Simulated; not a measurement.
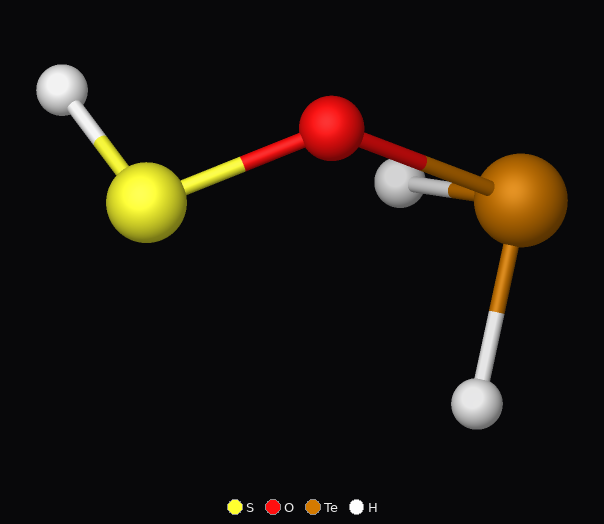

Figure made from data computed with an electronic-structure code.

Rendered structure (ball-and-stick style).

Charge +1, singlet.

Description:

Formula H₃OSTe⁺. The point group is C1. Coordination: 1 S bent; 1 O bent; 1 Te trigonal pyramidal.

The run behind this (6 atoms in its input) took 15 s on 2 threads of Arm Neoverse V2. The host was shared, so the time is rough. The program was a development build.
